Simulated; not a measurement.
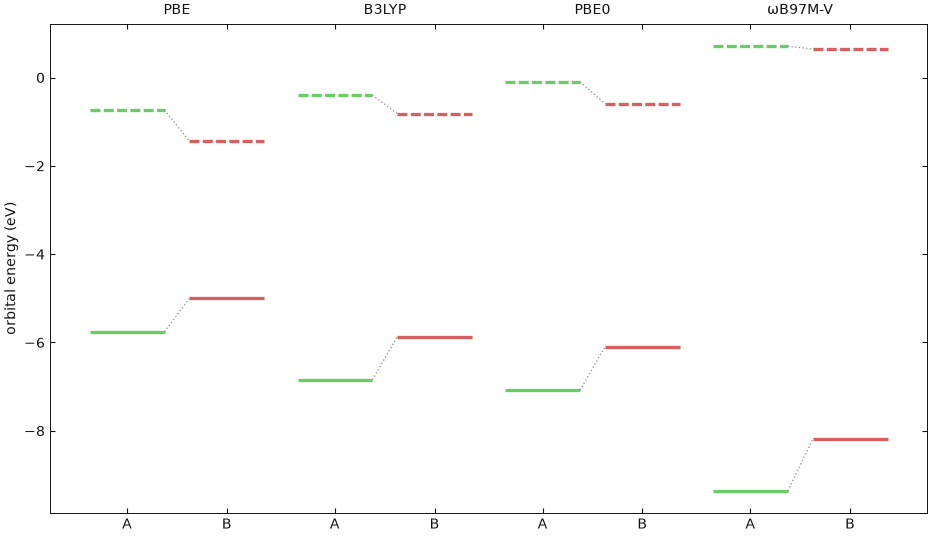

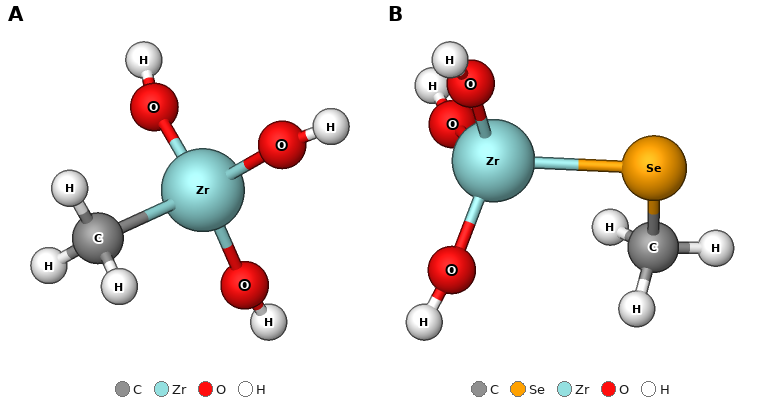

One change: A, CH₆O₃Zr (SMILES [CH3][Zr]([OH])([OH])[OH]), becomes B, CH₆O₃SeZr (SMILES C[Se][Zr]([OH])([OH])[OH]). CH₃ on Zr is replaced by CH₃Se (bound through Se). HOMO (solid) and LUMO (dashed) computed in def2-TZVPP at PBE0-D4/def2-TZVP geometries, both minima by their frequencies, gas phase. Empty levels above zero depend strongly on the basis.

### What does the change do to HOMO and LUMO?

PBE: the HOMO rises by 0.76 eV, the LUMO falls by 0.71 eV, and the separation goes from 5.02 to 3.55 eV. B3LYP: the HOMO rises by 0.98 eV, the LUMO falls by 0.42 eV, and the separation goes from 6.45 to 5.06 eV. PBE0: the HOMO rises by 0.98 eV, the LUMO falls by 0.49 eV, and the separation goes from 6.98 to 5.50 eV. ωB97M-V: the HOMO rises by 1.17 eV, the LUMO falls by 0.07 eV, and the separation goes from 10.08 to 8.83 eV.

### Do the functionals agree on the effect?

They agree on the direction for both levels; the HOMO shift lies between 0.76 and 1.17 eV and the LUMO shift between −0.71 and −0.07 eV, while the separations themselves differ by up to 5.3 eV between functionals.

Caveats: core potentials past krypton; one conformer of each flexible molecule.
